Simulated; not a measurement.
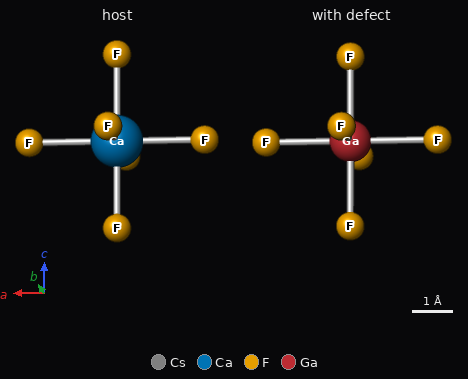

Left: perfect CsCaF$_{3}$. Right: the same region with one point defect, after relaxing the atoms in a supercell of 40 sites. The picture is a ball-and-stick view of the atoms within 3.3 Å of one point, seen from a free direction.

All numbers below come from DFT, PBEsol, PAW, plane waves. Settings: plane-wave cutoff 420 eV; k-point mesh 1 × 1 × 1; mesh shifted by (0.25, 0.25, 0.25); collinear spin. Fermi-Dirac smearing of 0.01 eV. The axes drawn are those of the host's conventional cell.

Question: Which defect is it?

Answer: A calcium atom is replaced by gallium.

The charge state of the cell is 0.

Question: How does the lattice respond?

Answer: In the host the Ca atom has 6 F at 2.25 Å; the Ga atom ends with 6 F at 2.16 to 2.23 Å. Of the host's atoms, a fluorine atom moves furthest from its site, by 0.08 Å. The cell's net moment is 1.00 μB.

Time and hardware: the PBEsol relaxation behind this (40 atoms in its input) took 34 s (wall time) on 7 threads of Arm Neoverse V2. The machine was shared, so the time is rough. The program was a development build.
